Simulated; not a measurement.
## GeH2BrF3: molecular dynamics (part 1 of 5)

- system: GeH2BrF3
- method: RKS B3LYP/def2-SVP

It belongs to a series of runs on one base structure; here: dynamics from the highest image of the converged band. Figures and captions count atoms from 1; the log counts them from 0 in places.

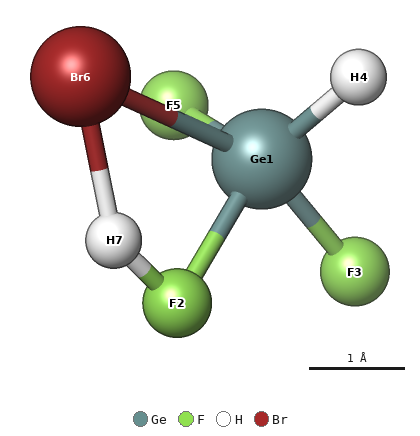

The starting structure (ball-and-stick view, seen at a tilt; atoms are numbered from 1 in the order of the input). Sticks mark near contacts. Bond lengths as drawn: Br–Ge 2.70 Å, Br–H 1.78 Å, F–Ge 1.72 to 1.96 Å, F–H 1.09 Å and Ge–H 1.52 Å.

### Input
```yaml
crystal:
  periodic: [false, false, false]
  atoms:
    - { symbol: Ge, position_ang: [-0.22651, 0.068249, -0.082621] }
    - { symbol: F, position_ang: [-0.041835, -0.103044, 1.863978] }
    - { symbol: F, position_ang: [1.506087, 0.051646, -0.134733] }
    - { symbol: H, position_ang: [-0.587439, 1.392931, -0.74037] }
    - { symbol: F, position_ang: [-0.557774, -1.458868, -0.799581] }
    - { symbol: Br, position_ang: [-2.651424, 0.041055, 1.104908] }
    - { symbol: H, position_ang: [-1.126306, -0.098069, 2.011718] }
basis:
  gaussian: { orbitals: def2-SVP }
hamiltonian:
  xc: b3lyp
md:
  timestep: 0.5
  n_steps: 200
  ensemble: nve
  temperature: 300.0
  initial_velocities: maxwell_boltzmann
  seed: 11458
```

Machine: 4 threads of Arm Neoverse V1, 24 GiB of memory available, shared host.

Run as:
```bash
dft run input.yaml --threads 4 --pin off --max-ram 5120MiB --backend cpu --events-out ev --progress --plain --runs-dir out
```

### Output
```
Engine: dft, aarch64-unknown-linux-gnu
Functional definition: B3LYP
  parameter a0 = 0.2
  parameter ax = 0.72
  parameter ac = 0.81
  exchange = (1 - a0 - ax)*slater_x + ax*b88_x + a0*exact_x
  correlation = (1 - ac)*vwn_rpa_c + ac*lyp_c
1193 factors; integrals over basis functions are off by at most 3.6e-4 eV
mean field evaluation 1: about -134725.1393 eV, gradient 5.4e1 eV
mean field evaluation 2: about -134715.0665 eV, gradient 9.9e1 eV
mean field evaluation 4: about -134729.6174 eV, gradient 3.5e0 eV
mean field evaluation 8: about -134729.6502 eV, gradient 3.9e-2 eV
mean field evaluation 16: about -134729.6502 eV, gradient 2.1e-5 eV
mean field -134729.65020485 eV, -4951.2233219913 hartree, gradient 2.1e-5 eV, S^2 0.000000; 0 other end points of the search recorded, 0 dependent functions left out
the calculation of the forces begins
reference -134729.65042859 eV, -4951.2233302138 hartree; 48, 48 occupied and 68, 68 virtual orbitals, 1193 factors
md step     0: t =     0.00 fs  T =   300.0 K  F+E_penalty+E_count = -134729.65020485 eV  E_kin = 0.193890 eV  conserved = -134729.45631485 eV  (26 SCF iters)
these checks for a lower state are left out or cut short: starts, cluster_reference, orbital_swaps, neighbouring_geometries, increment
1193 factors; integrals over basis functions are off by at most 3.6e-4 eV
mean field -134729.64954319 eV, -4951.2232976758 hartree, gradient 8.2e-5 eV, S^2 0.000000; 0 other end points of the search recorded, 0 dependent functions left out
the calculation of the forces begins
reference -134729.64976704 eV, -4951.2233059022 hartree; 48, 48 occupied and 68, 68 virtual orbitals, 1193 factors
md step     1: t =     0.50 fs  T =   299.0 K  F+E_penalty+E_count = -134729.64954319 eV  E_kin = 0.193228 eV  conserved = -134729.45631496 eV  (27 SCF iters)
[... from here on the SCF iterations and repeated set-up lines of each step are left out, up to the last step ...]
md step     2: t =     1.00 fs  T =   295.9 K  F+E_penalty+E_count = -134729.64756603 eV  E_kin = 0.191253 eV  conserved = -134729.45631324 eV  (28 SCF iters)
md step     3: t =     1.50 fs  T =   290.9 K  F+E_penalty+E_count = -134729.64430531 eV  E_kin = 0.187996 eV  conserved = -134729.45630928 eV  (27 SCF iters)
md step     4: t =     2.00 fs  T =   284.0 K  F+E_penalty+E_count = -134729.63982398 eV  E_kin = 0.183520 eV  conserved = -134729.45630406 eV  (27 SCF iters)
md step     5: t =     2.50 fs  T =   275.3 K  F+E_penalty+E_count = -134729.63421044 eV  E_kin = 0.177913 eV  conserved = -134729.45629737 eV  (28 SCF iters)
md step     6: t =     3.00 fs  T =   265.0 K  F+E_penalty+E_count = -134729.62757680 eV  E_kin = 0.171287 eV  conserved = -134729.45628947 eV  (27 SCF iters)
md step     7: t =     3.50 fs  T =   253.4 K  F+E_penalty+E_count = -134729.62005482 eV  E_kin = 0.163774 eV  conserved = -134729.45628050 eV  (27 SCF iters)
md step     8: t =     4.00 fs  T =   240.6 K  F+E_penalty+E_count = -134729.61179282 eV  E_kin = 0.155522 eV  conserved = -134729.45627064 eV  (28 SCF iters)
md step     9: t =     4.50 fs  T =   227.0 K  F+E_penalty+E_count = -134729.60295310 eV  E_kin = 0.146693 eV  conserved = -134729.45626002 eV  (29 SCF iters)
md step    10: t =     5.00 fs  T =   212.7 K  F+E_penalty+E_count = -134729.59370977 eV  E_kin = 0.137461 eV  conserved = -134729.45624871 eV  (28 SCF iters)
md step    11: t =     5.50 fs  T =   198.1 K  F+E_penalty+E_count = -134729.58424713 eV  E_kin = 0.128010 eV  conserved = -134729.45623691 eV  (23 SCF iters)
md step    12: t =     6.00 fs  T =   183.4 K  F+E_penalty+E_count = -134729.57475733 eV  E_kin = 0.118533 eV  conserved = -134729.45622465 eV  (24 SCF iters)
md step    13: t =     6.50 fs  T =   169.0 K  F+E_penalty+E_count = -134729.56543821 eV  E_kin = 0.109226 eV  conserved = -134729.45621228 eV  (25 SCF iters)
md step    14: t =     7.00 fs  T =   155.2 K  F+E_penalty+E_count = -134729.55648922 eV  E_kin = 0.100289 eV  conserved = -134729.45620007 eV  (25 SCF iters)
md step    15: t =     7.50 fs  T =   142.2 K  F+E_penalty+E_count = -134729.54810674 eV  E_kin = 0.091918 eV  conserved = -134729.45618840 eV  (24 SCF iters)
md step    16: t =     8.00 fs  T =   130.4 K  F+E_penalty+E_count = -134729.54047777 eV  E_kin = 0.084300 eV  conserved = -134729.45617749 eV  (25 SCF iters)
md step    17: t =     8.50 fs  T =   120.1 K  F+E_penalty+E_count = -134729.53377357 eV  E_kin = 0.077606 eV  conserved = -134729.45616799 eV  (24 SCF iters)
md step    18: t =     9.00 fs  T =   111.4 K  F+E_penalty+E_count = -134729.52814212 eV  E_kin = 0.071982 eV  conserved = -134729.45616062 eV  (23 SCF iters)
md step    19: t =     9.50 fs  T =   104.5 K  F+E_penalty+E_count = -134729.52370058 eV  E_kin = 0.067545 eV  conserved = -134729.45615550 eV  (24 SCF iters)
md step    20: t =    10.00 fs  T =    99.6 K  F+E_penalty+E_count = -134729.52053020 eV  E_kin = 0.064377 eV  conserved = -134729.45615289 eV  (28 SCF iters)
md step    21: t =    10.50 fs  T =    96.7 K  F+E_penalty+E_count = -134729.51867205 eV  E_kin = 0.062519 eV  conserved = -134729.45615291 eV  (25 SCF iters)
md step    22: t =    11.00 fs  T =    95.9 K  F+E_penalty+E_count = -134729.51812514 eV  E_kin = 0.061970 eV  conserved = -134729.45615556 eV  (24 SCF iters)
md step    23: t =    11.50 fs  T =    97.0 K  F+E_penalty+E_count = -134729.51884689 eV  E_kin = 0.062686 eV  conserved = -134729.45616063 eV  (24 SCF iters)
md step    24: t =    12.00 fs  T =    99.9 K  F+E_penalty+E_count = -134729.52075633 eV  E_kin = 0.064588 eV  conserved = -134729.45616800 eV  (22 SCF iters)
md step    25: t =    12.50 fs  T =   104.5 K  F+E_penalty+E_count = -134729.52373835 eV  E_kin = 0.067561 eV  conserved = -134729.45617687 eV  (24 SCF iters)
md step    26: t =    13.00 fs  T =   110.6 K  F+E_penalty+E_count = -134729.52765148 eV  E_kin = 0.071464 eV  conserved = -134729.45618701 eV  (24 SCF iters)
md step    27: t =    13.50 fs  T =   117.8 K  F+E_penalty+E_count = -134729.53233444 eV  E_kin = 0.076137 eV  conserved = -134729.45619779 eV  (24 SCF iters)
md step    28: t =    14.00 fs  T =   126.0 K  F+E_penalty+E_count = -134729.53761429 eV  E_kin = 0.081406 eV  conserved = -134729.45620853 eV  (24 SCF iters)
md step    29: t =    14.50 fs  T =   134.8 K  F+E_penalty+E_count = -134729.54331463 eV  E_kin = 0.087095 eV  conserved = -134729.45621936 eV  (24 SCF iters)
md step    30: t =    15.00 fs  T =   143.9 K  F+E_penalty+E_count = -134729.54926051 eV  E_kin = 0.093031 eV  conserved = -134729.45622970 eV  (24 SCF iters)
md step    31: t =    15.50 fs  T =   153.2 K  F+E_penalty+E_count = -134729.55528465 eV  E_kin = 0.099045 eV  conserved = -134729.45623929 eV  (24 SCF iters)
md step    32: t =    16.00 fs  T =   162.4 K  F+E_penalty+E_count = -134729.56123086 eV  E_kin = 0.104983 eV  conserved = -134729.45624804 eV  (25 SCF iters)
md step    33: t =    16.50 fs  T =   171.3 K  F+E_penalty+E_count = -134729.56695604 eV  E_kin = 0.110700 eV  conserved = -134729.45625582 eV  (24 SCF iters)
md step    34: t =    17.00 fs  T =   179.6 K  F+E_penalty+E_count = -134729.57233128 eV  E_kin = 0.116069 eV  conserved = -134729.45626268 eV  (25 SCF iters)
md step    35: t =    17.50 fs  T =   187.2 K  F+E_penalty+E_count = -134729.57724180 eV  E_kin = 0.120973 eV  conserved = -134729.45626863 eV  (25 SCF iters)
md step    36: t =    18.00 fs  T =   193.9 K  F+E_penalty+E_count = -134729.58158669 eV  E_kin = 0.125313 eV  conserved = -134729.45627370 eV  (25 SCF iters)
md step    37: t =    18.50 fs  T =   199.6 K  F+E_penalty+E_count = -134729.58527863 eV  E_kin = 0.129001 eV  conserved = -134729.45627793 eV  (25 SCF iters)
md step    38: t =    19.00 fs  T =   204.2 K  F+E_penalty+E_count = -134729.58824433 eV  E_kin = 0.131963 eV  conserved = -134729.45628176 eV  (25 SCF iters)
md step    39: t =    19.50 fs  T =   207.5 K  F+E_penalty+E_count = -134729.59042327 eV  E_kin = 0.134139 eV  conserved = -134729.45628415 eV  (29 SCF iters)
md step    40: t =    20.00 fs  T =   209.6 K  F+E_penalty+E_count = -134729.59177174 eV  E_kin = 0.135486 eV  conserved = -134729.45628551 eV  (28 SCF iters)
md step    41: t =    20.50 fs  T =   210.4 K  F+E_penalty+E_count = -134729.59226220 eV  E_kin = 0.135976 eV  conserved = -134729.45628576 eV  (28 SCF iters)
md step    42: t =    21.00 fs  T =   209.8 K  F+E_penalty+E_count = -134729.59188531 eV  E_kin = 0.135600 eV  conserved = -134729.45628482 eV  (28 SCF iters)
md step    43: t =    21.50 fs  T =   207.9 K  F+E_penalty+E_count = -134729.59065106 eV  E_kin = 0.134368 eV  conserved = -134729.45628259 eV  (28 SCF iters)
md step    44: t =    22.00 fs  T =   204.7 K  F+E_penalty+E_count = -134729.58858964 eV  E_kin = 0.132310 eV  conserved = -134729.45627916 eV  (28 SCF iters)
md step    45: t =    22.50 fs  T =   200.3 K  F+E_penalty+E_count = -134729.58575114 eV  E_kin = 0.129476 eV  conserved = -134729.45627465 eV  (28 SCF iters)
md step    46: t =    23.00 fs  T =   194.9 K  F+E_penalty+E_count = -134729.58220448 eV  E_kin = 0.125935 eV  conserved = -134729.45626915 eV  (28 SCF iters)
md step    47: t =    23.50 fs  T =   188.4 K  F+E_penalty+E_count = -134729.57803465 eV  E_kin = 0.121772 eV  conserved = -134729.45626223 eV  (28 SCF iters)
md step    48: t =    24.00 fs  T =   181.2 K  F+E_penalty+E_count = -134729.57334166 eV  E_kin = 0.117086 eV  conserved = -134729.45625535 eV  (28 SCF iters)
md step    49: t =    24.50 fs  T =   173.3 K  F+E_penalty+E_count = -134729.56823219 eV  E_kin = 0.111984 eV  conserved = -134729.45624806 eV  (29 SCF iters)
md step    50: t =    25.00 fs  T =   164.9 K  F+E_penalty+E_count = -134729.56281715 eV  E_kin = 0.106576 eV  conserved = -134729.45624133 eV  (25 SCF iters)
md step    51: t =    25.50 fs  T =   156.2 K  F+E_penalty+E_count = -134729.55720282 eV  E_kin = 0.100968 eV  conserved = -134729.45623507 eV  (24 SCF iters)
md step    52: t =    26.00 fs  T =   147.4 K  F+E_penalty+E_count = -134729.55148605 eV  E_kin = 0.095256 eV  conserved = -134729.45622978 eV  (24 SCF iters)
md step    53: t =    26.50 fs  T =   138.5 K  F+E_penalty+E_count = -134729.54574788 eV  E_kin = 0.089522 eV  conserved = -134729.45622550 eV  (25 SCF iters)
md step    54: t =    27.00 fs  T =   129.7 K  F+E_penalty+E_count = -134729.54005112 eV  E_kin = 0.083829 eV  conserved = -134729.45622261 eV  (25 SCF iters)
md step    55: t =    27.50 fs  T =   121.0 K  F+E_penalty+E_count = -134729.53443915 eV  E_kin = 0.078218 eV  conserved = -134729.45622071 eV  (25 SCF iters)
md step    56: t =    28.00 fs  T =   112.5 K  F+E_penalty+E_count = -134729.52894031 eV  E_kin = 0.072721 eV  conserved = -134729.45621937 eV  (25 SCF iters)
md step    57: t =    28.50 fs  T =   104.2 K  F+E_penalty+E_count = -134729.52357469 eV  E_kin = 0.067357 eV  conserved = -134729.45621805 eV  (25 SCF iters)
md step    58: t =    29.00 fs  T =    96.2 K  F+E_penalty+E_count = -134729.51836311 eV  E_kin = 0.062147 eV  conserved = -134729.45621603 eV  (25 SCF iters)
md step    59: t =    29.50 fs  T =    88.4 K  F+E_penalty+E_count = -134729.51333703 eV  E_kin = 0.057124 eV  conserved = -134729.45621294 eV  (25 SCF iters)
md step    60: t =    30.00 fs  T =    81.0 K  F+E_penalty+E_count = -134729.50854593 eV  E_kin = 0.052337 eV  conserved = -134729.45620846 eV  (24 SCF iters)
md step    61: t =    30.50 fs  T =    74.1 K  F+E_penalty+E_count = -134729.50406143 eV  E_kin = 0.047859 eV  conserved = -134729.45620265 eV  (24 SCF iters)
md step    62: t =    31.00 fs  T =    67.7 K  F+E_penalty+E_count = -134729.49997652 eV  E_kin = 0.043781 eV  conserved = -134729.45619586 eV  (25 SCF iters)
md step    63: t =    31.50 fs  T =    62.2 K  F+E_penalty+E_count = -134729.49639951 eV  E_kin = 0.040211 eV  conserved = -134729.45618876 eV  (25 SCF iters)
md step    64: t =    32.00 fs  T =    57.7 K  F+E_penalty+E_count = -134729.49344399 eV  E_kin = 0.037262 eV  conserved = -134729.45618234 eV  (25 SCF iters)
md step    65: t =    32.50 fs  T =    54.2 K  F+E_penalty+E_count = -134729.49121517 eV  E_kin = 0.035038 eV  conserved = -134729.45617695 eV  (29 SCF iters)
md step    66: t =    33.00 fs  T =    52.0 K  F+E_penalty+E_count = -134729.48979807 eV  E_kin = 0.033625 eV  conserved = -134729.45617355 eV  (25 SCF iters)
md step    67: t =    33.50 fs  T =    51.2 K  F+E_penalty+E_count = -134729.48924566 eV  E_kin = 0.033073 eV  conserved = -134729.45617256 eV  (25 SCF iters)
md step    68: t =    34.00 fs  T =    51.7 K  F+E_penalty+E_count = -134729.48957257 eV  E_kin = 0.033399 eV  conserved = -134729.45617404 eV  (25 SCF iters)
md step    69: t =    34.50 fs  T =    53.5 K  F+E_penalty+E_count = -134729.49075489 eV  E_kin = 0.034577 eV  conserved = -134729.45617749 eV  (25 SCF iters)
md step    70: t =    35.00 fs  T =    56.6 K  F+E_penalty+E_count = -134729.49273712 eV  E_kin = 0.036555 eV  conserved = -134729.45618220 eV  (25 SCF iters)
md step    71: t =    35.50 fs  T =    60.7 K  F+E_penalty+E_count = -134729.49544484 eV  E_kin = 0.039258 eV  conserved = -134729.45618703 eV  (25 SCF iters)
md step    72: t =    36.00 fs  T =    65.9 K  F+E_penalty+E_count = -134729.49880172 eV  E_kin = 0.042611 eV  conserved = -134729.45619099 eV  (25 SCF iters)
md step    73: t =    36.50 fs  T =    72.0 K  F+E_penalty+E_count = -134729.50274577 eV  E_kin = 0.046553 eV  conserved = -134729.45619325 eV  (26 SCF iters)
md step    74: t =    37.00 fs  T =    79.0 K  F+E_penalty+E_count = -134729.50724135 eV  E_kin = 0.051048 eV  conserved = -134729.45619374 eV  (25 SCF iters)
md step    75: t =    37.50 fs  T =    86.8 K  F+E_penalty+E_count = -134729.51228114 eV  E_kin = 0.056088 eV  conserved = -134729.45619291 eV  (25 SCF iters)
md step    76: t =    38.00 fs  T =    95.4 K  F+E_penalty+E_count = -134729.51787789 eV  E_kin = 0.061686 eV  conserved = -134729.45619194 eV  (25 SCF iters)
md step    77: t =    38.50 fs  T =   105.0 K  F+E_penalty+E_count = -134729.52404602 eV  E_kin = 0.067854 eV  conserved = -134729.45619226 eV  (26 SCF iters)
md step    78: t =    39.00 fs  T =   115.4 K  F+E_penalty+E_count = -134729.53077957 eV  E_kin = 0.074585 eV  conserved = -134729.45619507 eV  (24 SCF iters)
md step    79: t =    39.50 fs  T =   126.6 K  F+E_penalty+E_count = -134729.53803365 eV  E_kin = 0.081833 eV  conserved = -134729.45620089 eV  (24 SCF iters)
md step    80: t =    40.00 fs  T =   138.5 K  F+E_penalty+E_count = -134729.54571640 eV  E_kin = 0.089507 eV  conserved = -134729.45620943 eV  (24 SCF iters)
md step    81: t =    40.50 fs  T =   150.8 K  F+E_penalty+E_count = -134729.55369413 eV  E_kin = 0.097475 eV  conserved = -134729.45621953 eV  (24 SCF iters)
md step    82: t =    41.00 fs  T =   163.4 K  F+E_penalty+E_count = -134729.56180821 eV  E_kin = 0.105578 eV  conserved = -134729.45622979 eV  (24 SCF iters)
md step    83: t =    41.50 fs  T =   175.9 K  F+E_penalty+E_count = -134729.56989688 eV  E_kin = 0.113658 eV  conserved = -134729.45623900 eV  (25 SCF iters)
md step    84: t =    42.00 fs  T =   188.1 K  F+E_penalty+E_count = -134729.57781482 eV  E_kin = 0.121568 eV  conserved = -134729.45624665 eV  (25 SCF iters)
md step    85: t =    42.50 fs  T =   199.9 K  F+E_penalty+E_count = -134729.58544392 eV  E_kin = 0.129192 eV  conserved = -134729.45625226 eV  (25 SCF iters)
md step    86: t =    43.00 fs  T =   211.1 K  F+E_penalty+E_count = -134729.59269577 eV  E_kin = 0.136439 eV  conserved = -134729.45625653 eV  (26 SCF iters)
md step    87: t =    43.50 fs  T =   221.6 K  F+E_penalty+E_count = -134729.59950364 eV  E_kin = 0.143243 eV  conserved = -134729.45626018 eV  (25 SCF iters)
md step    88: t =    44.00 fs  T =   231.4 K  F+E_penalty+E_count = -134729.60581083 eV  E_kin = 0.149547 eV  conserved = -134729.45626412 eV  (26 SCF iters)
md step    89: t =    44.50 fs  T =   240.3 K  F+E_penalty+E_count = -134729.61155804 eV  E_kin = 0.155289 eV  conserved = -134729.45626877 eV  (28 SCF iters)
md step    90: t =    45.00 fs  T =   248.2 K  F+E_penalty+E_count = -134729.61667523 eV  E_kin = 0.160401 eV  conserved = -134729.45627454 eV  (25 SCF iters)
md step    91: t =    45.50 fs  T =   255.0 K  F+E_penalty+E_count = -134729.62107837 eV  E_kin = 0.164797 eV  conserved = -134729.45628140 eV  (25 SCF iters)
md step    92: t =    46.00 fs  T =   260.5 K  F+E_penalty+E_count = -134729.62467178 eV  E_kin = 0.168384 eV  conserved = -134729.45628770 eV  (29 SCF iters)
md step    93: t =    46.50 fs  T =   264.7 K  F+E_penalty+E_count = -134729.62736031 eV  E_kin = 0.171067 eV  conserved = -134729.45629332 eV  (29 SCF iters)
md step    94: t =    47.00 fs  T =   267.3 K  F+E_penalty+E_count = -134729.62905971 eV  E_kin = 0.172762 eV  conserved = -134729.45629735 eV  (28 SCF iters)
md step    95: t =    47.50 fs  T =   268.3 K  F+E_penalty+E_count = -134729.62971098 eV  E_kin = 0.173412 eV  conserved = -134729.45629911 eV  (29 SCF iters)
md step    96: t =    48.00 fs  T =   267.7 K  F+E_penalty+E_count = -134729.62929156 eV  E_kin = 0.172993 eV  conserved = -134729.45629816 eV  (29 SCF iters)
md step    97: t =    48.50 fs  T =   265.4 K  F+E_penalty+E_count = -134729.62782168 eV  E_kin = 0.171527 eV  conserved = -134729.45629451 eV  (28 SCF iters)
md step    98: t =    49.00 fs  T =   261.6 K  F+E_penalty+E_count = -134729.62536407 eV  E_kin = 0.169075 eV  conserved = -134729.45628867 eV  (29 SCF iters)
md step    99: t =    49.50 fs  T =   256.4 K  F+E_penalty+E_count = -134729.62201670 eV  E_kin = 0.165735 eV  conserved = -134729.45628135 eV  (29 SCF iters)
md step   100: t =    50.00 fs  T =   250.1 K  F+E_penalty+E_count = -134729.61790103 eV  E_kin = 0.161628 eV  conserved = -134729.45627347 eV  (29 SCF iters)
md step   101: t =    50.50 fs  T =   242.7 K  F+E_penalty+E_count = -134729.61314832 eV  E_kin = 0.156883 eV  conserved = -134729.45626566 eV  (25 SCF iters)
md step   102: t =    51.00 fs  T =   234.6 K  F+E_penalty+E_count = -134729.60788897 eV  E_kin = 0.151631 eV  conserved = -134729.45625839 eV  (25 SCF iters)
md step   103: t =    51.50 fs  T =   225.9 K  F+E_penalty+E_count = -134729.60224666 eV  E_kin = 0.145995 eV  conserved = -134729.45625143 eV  (26 SCF iters)
md step   104: t =    52.00 fs  T =   216.8 K  F+E_penalty+E_count = -134729.59633995 eV  E_kin = 0.140096 eV  conserved = -134729.45624424 eV  (26 SCF iters)
md step   105: t =    52.50 fs  T =   207.4 K  F+E_penalty+E_count = -134729.59028914 eV  E_kin = 0.134053 eV  conserved = -134729.45623634 eV  (25 SCF iters)
md step   106: t =    53.00 fs  T =   198.0 K  F+E_penalty+E_count = -134729.58422491 eV  E_kin = 0.127998 eV  conserved = -134729.45622719 eV  (25 SCF iters)
md step   107: t =    53.50 fs  T =   188.9 K  F+E_penalty+E_count = -134729.57829613 eV  E_kin = 0.122079 eV  conserved = -134729.45621669 eV  (24 SCF iters)
md step   108: t =    54.00 fs  T =   180.2 K  F+E_penalty+E_count = -134729.57267263 eV  E_kin = 0.116468 eV  conserved = -134729.45620499 eV  (24 SCF iters)
md step   109: t =    54.50 fs  T =   172.3 K  F+E_penalty+E_count = -134729.56754234 eV  E_kin = 0.111350 eV  conserved = -134729.45619266 eV  (24 SCF iters)
md step   110: t =    55.00 fs  T =   165.4 K  F+E_penalty+E_count = -134729.56310239 eV  E_kin = 0.106922 eV  conserved = -134729.45618045 eV  (24 SCF iters)
md step   111: t =    55.50 fs  T =   160.0 K  F+E_penalty+E_count = -134729.55954678 eV  E_kin = 0.103377 eV  conserved = -134729.45616976 eV  (28 SCF iters)
```

The B3LYP/def2-SVP dynamics run behind this (7 atoms in its input) took 6.8 min (wall time) on 4 threads of Arm Neoverse V1. The machine was shared, and the program was a development build.
